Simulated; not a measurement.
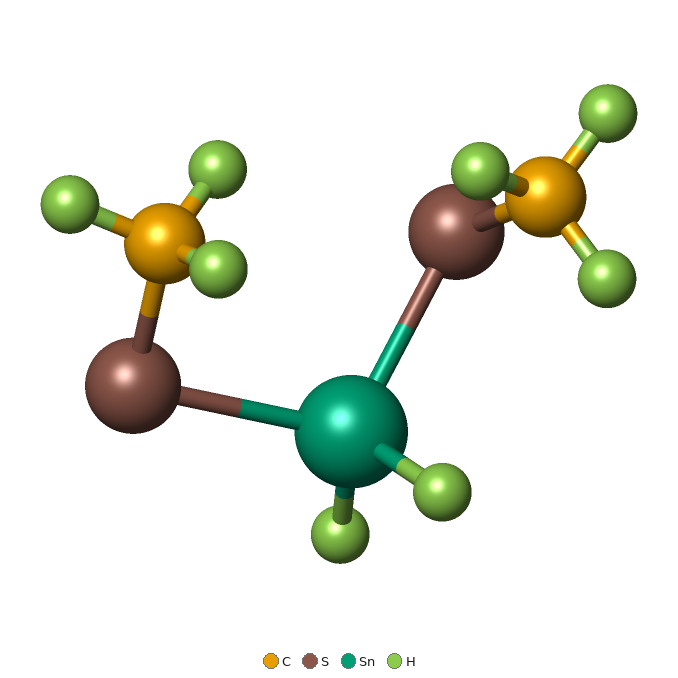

Figure made from data computed with an electronic-structure code.

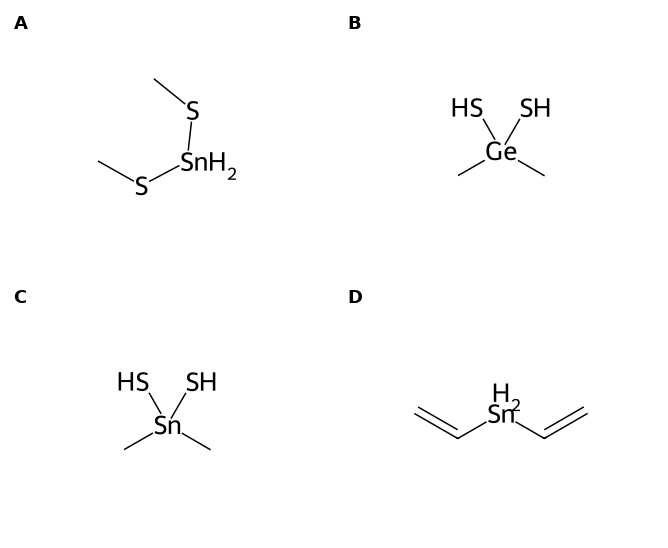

### Which structural formula matches the 3D model?

A, `C[S][SnH2][S]C`.

Time and hardware: 4 timed runs behind this took 11 to 79 s of wall time each, on 2 to 4 threads of AMD EPYC 7R13 or Arm Neoverse V1, plus one NVIDIA H100 GPU for 3 of the runs. Shared hosts and GPUs; development build.
